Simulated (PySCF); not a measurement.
## Run report: C5H14O3Sn, geometry relaxation

C5H14O3Sn (SnEt(OMe)3), computed with PBE0-D3(BJ)/def2-SVP geometry optimisation, gas phase (PySCF 2.14.0).

It belongs to a series of runs on one base structure; here: ligand (all three): Cl to OMe.

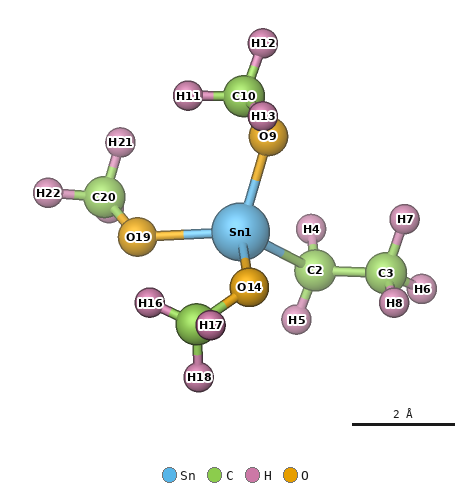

The starting structure (ball-and-stick view, seen at a tilt; atoms are numbered from 1 in the order of the input). Sticks mark near contacts.

### The input
```
{"job": {"xc": "PBE0", "basis": "def2-SVP", "d3": "d3bj", "grid": 1, "maxiter": 40, "shake": 0.03, "kind": "geom"}, "charge": 0, "multiplicity": 1}
Sn    -0.047840    -0.127280     0.177790
C      0.083160    -0.102140     2.409650
C      0.365020     1.263010     2.950050
H      0.992140    -0.804750     2.584330
H     -0.861600    -0.493540     2.742390
H      0.496000     1.209920     4.054470
H      1.398470     1.630250     2.584690
H     -0.305590     2.008020     2.724450
O      1.774690     0.367760    -0.446480
C      2.096360     0.734460    -1.780020
H      1.729290     0.014640    -2.531650
H      3.213800     0.788250    -1.832070
H      1.616680     1.758760    -2.079840
O     -1.419890     1.394680    -0.524090
C     -2.559590     1.125580    -1.276840
H     -2.446570     0.377280    -1.964840
H     -2.739970     2.110970    -1.839610
H     -3.416250     0.968250    -0.595760
O     -0.739450    -1.745370    -0.875460
C     -0.040470    -2.859580    -1.036160
H      1.031370    -2.662330    -1.311340
H     -0.378760    -3.479800    -1.924120
H      0.016260    -3.487390    -0.231300
```

The first line tells a small driver script what to run in PySCF; the rest is the geometry in Å.

Run on 1 CPU thread, shared host.

Launch command:
```bash
OMP_NUM_THREADS=1 python <driver script> task.json out
```

### Output
```
step   0  E = -638.09279035  max force = 0.081583
step   1  E = -638.13538997  max force = 0.020028
step   2  E = -638.13912851  max force = 0.005917
step   3  E = -638.13960548  max force = 0.004678
step   4  E = -638.13978940  max force = 0.001218
step   5  E = -638.13985210  max force = 0.000846
step   6  E = -638.13991462  max force = 0.001173
step   7  E = -638.13994622  max force = 0.000965
step   8  E = -638.13997429  max force = 0.000371
step   9  E = -638.14000194  max force = 0.000713
step  10  E = -638.14004022  max force = 0.001387
step  11  E = -638.14007690  max force = 0.001299
step  12  E = -638.14009358  max force = 0.000626
step  13  E = -638.14009101  max force = 0.000574
step  14  E = -638.14009810  max force = 0.000657
step  15  E = -638.14010795  max force = 0.000540
step  16  E = -638.14011059  max force = 0.000356
optimisation converged
```

### Trajectory as extended XYZ (Å, eV, eV/Å), 5 of the 17 frames kept, from step=0 to step=16
```
23
Properties=species:S:1:pos:R:3:forces:R:3 step=0 energy=-17363.38923
Sn   -0.0478   -0.1273    0.1778   -1.8390   1.3197  -0.6095
C     0.0832   -0.1021    2.4097    1.8574  -0.8946  -1.3619
C     0.3650    1.2630    2.9501    4.1952  -1.0199   0.7395
H     0.9921   -0.8047    2.5843   -1.6808   0.8100  -0.0173
H    -0.8616   -0.4935    2.7424   -0.5468  -0.6674   0.3737
H     0.4960    1.2099    4.0545   -0.2656   0.0235  -0.2669
H     1.3985    1.6302    2.5847   -1.4011  -0.4275   0.3605
H    -0.3056    2.0080    2.7245   -2.1858   1.9467  -0.7079
O     1.7747    0.3678   -0.4465   -0.1412  -0.0129  -0.5505
C     2.0964    0.7345   -1.7800   -0.5470   1.2888   0.2804
H     1.7293    0.0146   -2.5316    0.1029  -0.1685   0.0159
H     3.2138    0.7883   -1.8321   -0.6313   0.1246  -0.1726
H     1.6167    1.7588   -2.0798    0.9141  -1.4228   0.5196
O    -1.4199    1.3947   -0.5241    2.2294  -1.7408   1.0705
C    -2.5596    1.1256   -1.2768   -0.1820   4.0636   1.8946
H    -2.4466    0.3773   -1.9648    0.1570  -2.5876  -2.1457
H    -2.7400    2.1110   -1.8396   -0.2201  -1.1739   0.3655
H    -3.4162    0.9683   -0.5958   -0.2641  -0.2643  -0.3443
O    -0.7395   -1.7454   -0.8755   -1.5021   3.0543   0.9224
C    -0.0405   -2.8596   -1.0362    2.4274  -0.4786  -4.0197
H     1.0314   -2.6623   -1.3113   -0.1321  -0.0889   0.0904
H    -0.3788   -3.4798   -1.9241   -0.2136   0.4946   0.6604
H     0.0163   -3.4874   -0.2313   -0.1307  -2.1780   2.9027
23
Properties=species:S:1:pos:R:3:forces:R:3 step=4 energy=-17364.66814
Sn   -0.0679   -0.0494    0.2006   -0.0020   0.0034   0.0555
C     0.0750   -0.1402    2.3344    0.0248   0.0054  -0.0092
C     0.3679    1.2400    2.9111   -0.0341  -0.0083  -0.0236
H     0.8724   -0.8644    2.5658   -0.0272   0.0247  -0.0183
H    -0.8722   -0.5575    2.7080   -0.0079   0.0052  -0.0140
H     0.4184    1.2016    4.0111    0.0166  -0.0050   0.0017
H     1.3286    1.6335    2.5447   -0.0197  -0.0003   0.0147
H    -0.4148    1.9665    2.6414    0.0273  -0.0136   0.0059
O     1.7524    0.3525   -0.4610    0.0397  -0.0307   0.0002
C     1.9877    0.6932   -1.7977   -0.0065   0.0423  -0.0276
H     1.5940   -0.0565   -2.5118   -0.0042   0.0021   0.0013
H     3.0776    0.7584   -1.9596   -0.0091   0.0067   0.0074
H     1.5489    1.6728   -2.0693    0.0034  -0.0370   0.0020
O    -1.2625    1.3901   -0.4345   -0.0066  -0.0107   0.0116
C    -2.3991    1.1449   -1.2173    0.0036  -0.0180  -0.0411
H    -2.2744    0.2981   -1.9177    0.0068   0.0349   0.0218
H    -2.6184    2.0497   -1.8108   -0.0118  -0.0146  -0.0030
H    -3.2917    0.9290   -0.5986    0.0091   0.0141   0.0049
O    -0.7328   -1.6077   -0.8329   -0.0151  -0.0225   0.0010
C     0.0357   -2.7592   -1.0305   -0.0077  -0.0182   0.0626
H     1.0819   -2.5427   -1.3193    0.0074  -0.0012  -0.0097
H    -0.4172   -3.3508   -1.8447    0.0100  -0.0001  -0.0036
H     0.0675   -3.4122   -0.1333    0.0031   0.0412  -0.0407
23
Properties=species:S:1:pos:R:3:forces:R:3 step=8 energy=-17364.67317
Sn   -0.0704   -0.0386    0.2138   -0.0005   0.0190  -0.0163
C     0.0391   -0.1354    2.3456   -0.0051  -0.0076  -0.0066
C     0.3499    1.2206    2.9632    0.0035   0.0060  -0.0005
H     0.8131   -0.8832    2.5762    0.0023  -0.0033   0.0063
H    -0.9252   -0.5402    2.6887    0.0013   0.0029   0.0025
H     0.3961    1.1464    4.0616   -0.0067   0.0023   0.0002
H     1.3192    1.6107    2.6182    0.0016   0.0017  -0.0054
H    -0.4172    1.9686    2.7120   -0.0003  -0.0010   0.0021
O     1.7482    0.3206   -0.4854   -0.0159  -0.0150  -0.0112
C     1.9195    0.6622   -1.8339    0.0082   0.0046   0.0138
H     1.5731   -0.1306   -2.5258    0.0060  -0.0014   0.0017
H     2.9947    0.8190   -2.0243    0.0035   0.0051   0.0012
H     1.3899    1.5939   -2.1071   -0.0058   0.0030  -0.0029
O    -1.2372    1.4082   -0.4566   -0.0029  -0.0063   0.0143
C    -2.3378    1.1735   -1.2931    0.0099  -0.0072  -0.0016
H    -2.1909    0.3201   -1.9790   -0.0029  -0.0018   0.0002
H    -2.5174    2.0746   -1.9046    0.0041   0.0038  -0.0035
H    -3.2609    0.9768   -0.7147   -0.0010  -0.0007  -0.0008
O    -0.7406   -1.6254   -0.7771    0.0184  -0.0041   0.0153
C     0.0841   -2.7392   -0.9740   -0.0191   0.0053  -0.0129
H     1.0958   -2.4743   -1.3373    0.0010  -0.0001   0.0025
H    -0.3788   -3.3931   -1.7329   -0.0007  -0.0015  -0.0011
H     0.2112   -3.3458   -0.0553    0.0012  -0.0034   0.0029
23
Properties=species:S:1:pos:R:3:forces:R:3 step=12 energy=-17364.67642
Sn   -0.0769   -0.0774    0.2472   -0.0127  -0.0130   0.0080
C    -0.0024   -0.1112    2.3818    0.0081   0.0211  -0.0062
C     0.3219    1.2625    2.9534   -0.0121   0.0015  -0.0046
H     0.7517   -0.8649    2.6557   -0.0005   0.0043  -0.0049
H    -0.9817   -0.4836    2.7185    0.0017  -0.0027   0.0066
H     0.3581    1.2290    4.0542    0.0021  -0.0031   0.0002
H     1.2975    1.6290    2.6002   -0.0005  -0.0020   0.0057
H    -0.4355    2.0091    2.6698    0.0067  -0.0023  -0.0027
O     1.7452    0.2655   -0.4488    0.0113  -0.0099   0.0061
C     1.9330    0.7106   -1.7640   -0.0027   0.0055   0.0013
H     1.8085   -0.1010   -2.5073   -0.0011   0.0003  -0.0014
H     2.9623    1.0956   -1.8648   -0.0011  -0.0004   0.0004
H     1.2416    1.5278   -2.0437    0.0027  -0.0034  -0.0001
O    -1.2288    1.3630   -0.4597   -0.0107  -0.0132   0.0060
C    -2.2440    1.1298   -1.3993    0.0050   0.0056  -0.0059
H    -2.0539    0.2516   -2.0422    0.0012   0.0065   0.0052
H    -2.3384    2.0162   -2.0507   -0.0014  -0.0039  -0.0031
H    -3.2236    0.9704   -0.9099    0.0011   0.0072   0.0013
O    -0.7752   -1.6827   -0.6907   -0.0224   0.0101  -0.0055
C     0.0339   -2.7892   -0.9641    0.0322  -0.0283   0.0113
H     1.0058   -2.5179   -1.4194   -0.0007   0.0022   0.0006
H    -0.4938   -3.4467   -1.6763    0.0020   0.0046  -0.0031
H     0.2520   -3.3958   -0.0617   -0.0080   0.0134  -0.0150
23
Properties=species:S:1:pos:R:3:forces:R:3 step=16 energy=-17364.67688
Sn   -0.1055   -0.1104    0.2644    0.0128   0.0157  -0.0155
C    -0.0276   -0.1077    2.3982   -0.0053  -0.0116   0.0014
C     0.3030    1.2776    2.9363    0.0039   0.0000   0.0008
H     0.7289   -0.8552    2.6816    0.0011   0.0002   0.0006
H    -1.0039   -0.4726    2.7515   -0.0002   0.0008  -0.0013
H     0.3401    1.2688    4.0375   -0.0030   0.0014   0.0003
H     1.2811    1.6291    2.5748   -0.0003   0.0001  -0.0009
H    -0.4494    2.0216    2.6343   -0.0011   0.0002   0.0009
O     1.7277    0.2196   -0.4125   -0.0047   0.0060  -0.0010
C     1.9338    0.6915   -1.7154    0.0008  -0.0051  -0.0004
H     1.8476   -0.1114   -2.4737   -0.0005   0.0010   0.0005
H     2.9543    1.1051   -1.7876    0.0011  -0.0004   0.0006
H     1.2278    1.4944   -1.9994    0.0003   0.0024   0.0009
O    -1.2445    1.3380   -0.4447   -0.0073   0.0043   0.0154
C    -2.2363    1.1328   -1.4143    0.0060  -0.0050  -0.0105
H    -2.0668    0.2322   -2.0310   -0.0025  -0.0021   0.0020
H    -2.2687    2.0064   -2.0889    0.0027   0.0000  -0.0021
H    -3.2371    1.0318   -0.9533   -0.0001   0.0016  -0.0001
O    -0.7854   -1.7105   -0.6955    0.0023  -0.0167   0.0183
C     0.0614   -2.7834   -0.9983   -0.0092   0.0119  -0.0122
H     1.0348   -2.4652   -1.4181    0.0022  -0.0004   0.0032
H    -0.4326   -3.4222   -1.7503    0.0021  -0.0001  -0.0029
H     0.2746   -3.4205   -0.1174   -0.0011  -0.0042   0.0020
```

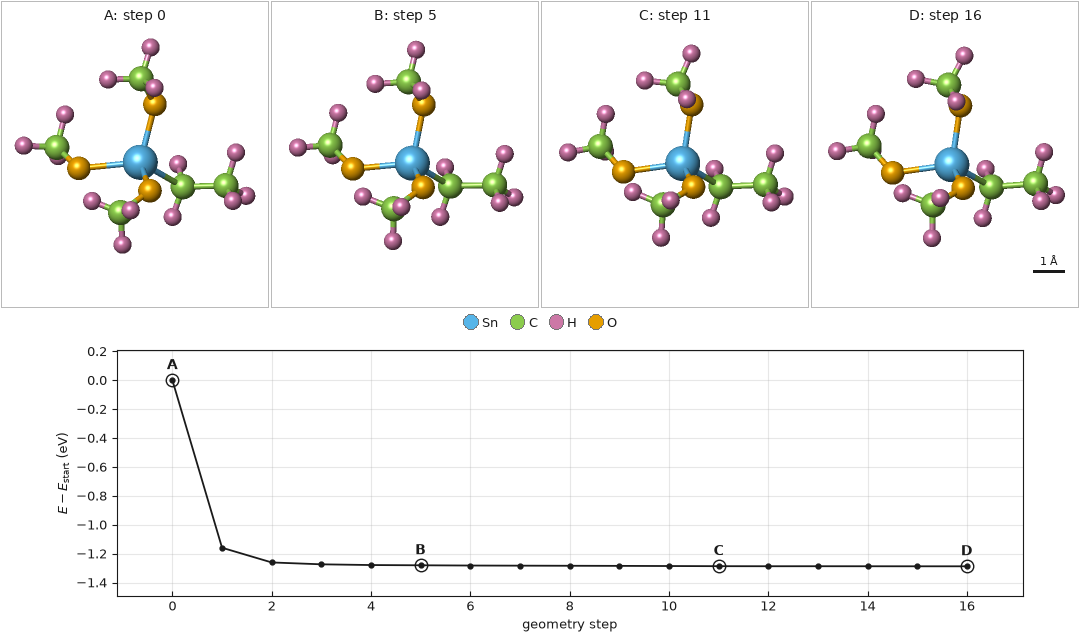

Frames of the relaxation (ball-and-stick view, seen at a tilt) above the curves, on which the letters mark them (steps are counted from 0).

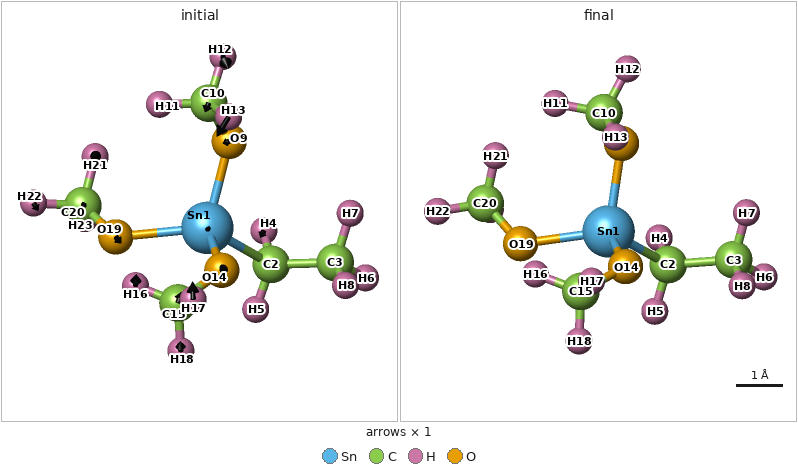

Before (left) and after (right) the relaxation, at one scale (ball-and-stick view, seen at a tilt). The black arrows give the displacements, at true length. The energy falls by 1.288 eV in 16 geometry steps. Largest force component: 4.2 eV/Å at the start, 0.018 eV/Å at the end. The largest move after the best rigid fit is that of H13, 0.53 Å. By element the largest moves are H 0.53 Å, C 0.27 Å, O 0.23 Å, Sn 0.10 Å. Distances before and after: Sn1–O14 2.166 → 1.974 Å, Sn1–C2 2.236 → 2.135 Å, C20–H23 1.022 → 1.108 Å, C15–H16 1.023 → 1.105 Å. Among the angles that change: H4–C2–H5 114.9° → 107.6°, H21–C20–H22 100.9° → 107.6°, H16–C15–H18 113.3° → 107.3°. (Atoms are counted from 1 in the order of the input.)

### Summary

- outcome: converged
- total energy: −638.140111 hartree
- dipole moment: 1.56 D
- point group: C1
- wall time: 14 min
- peak memory: 1 GiB

Hardware used: one thread of Arm Neoverse N1. The machine was shared with other jobs.
